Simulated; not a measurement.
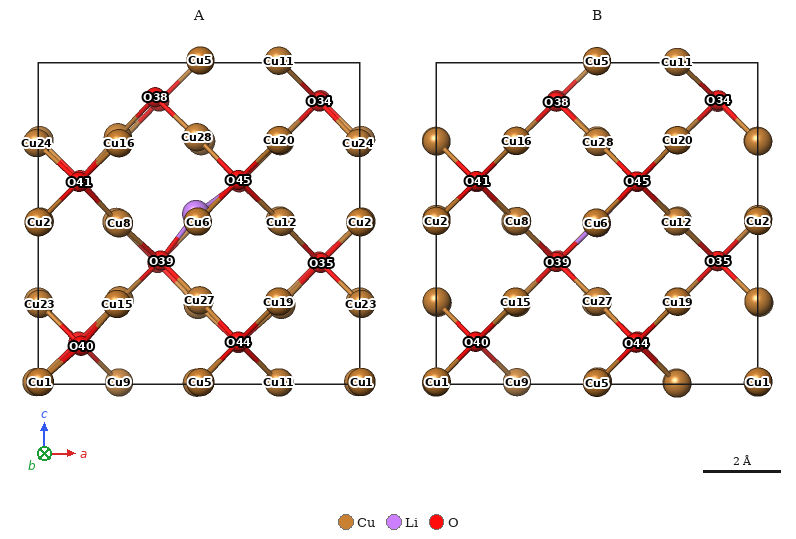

Two geometries of a defect cell of composition Cu$_{30}$LiO$_{16}$, drawn at one scale. One is the start of a relaxation, the other its converged end. Style: ball-and-stick. Shown: the cell of the calculation (origin shifted), along the b axis.

The calculation used DFT, PBEsol, PAW, plane waves. Set-up: plane-wave cutoff 420 eV; k-point mesh 1 × 1 × 1; mesh shifted by (0.25, 0.25, 0.25); collinear spin; atoms relaxed in a fixed cell; force threshold 0.03 eV/Å; at most 80 steps.

### Which geometry has the lower energy?

Structure A is the relaxed one. After 5 accepted moves (6 points after the start) the energy has fallen by 0.559 eV per cell of the calculation. Largest force component: 1.3 eV/Å at the start, 0.02 eV/Å at the end. 1 step only repeated the SCF at the same geometry. The Li atom moves most: 0.28 Å along [−1 −1 3]. By element the largest moves are Li 0.28 Å, O 0.18 Å, Cu 0.15 Å. The cell doesn't change. Among the contacts that change: Cu–O 1.756 → 1.852 Å, Cu–O 1.881 → 1.816 Å, Cu–O 1.770 → 1.834 Å, Cu–O 1.863 → 1.806 Å. Among the angles between lasting bonds that change: O–Li–O 177.0° → 164.3°, Cu–O–Li 110.1° → 119.0°, Cu–O–Li 105.4° → 113.9°. The run took 9.1 s on 1 × NVIDIA H100 80GB HBM3 with 4 threads of AMD EPYC 7R13 Processor, peak memory 1.5 GiB.

Limits of the set-up: the periodic images lie only 8.4 Å apart, so the values are limited by the cell's size.
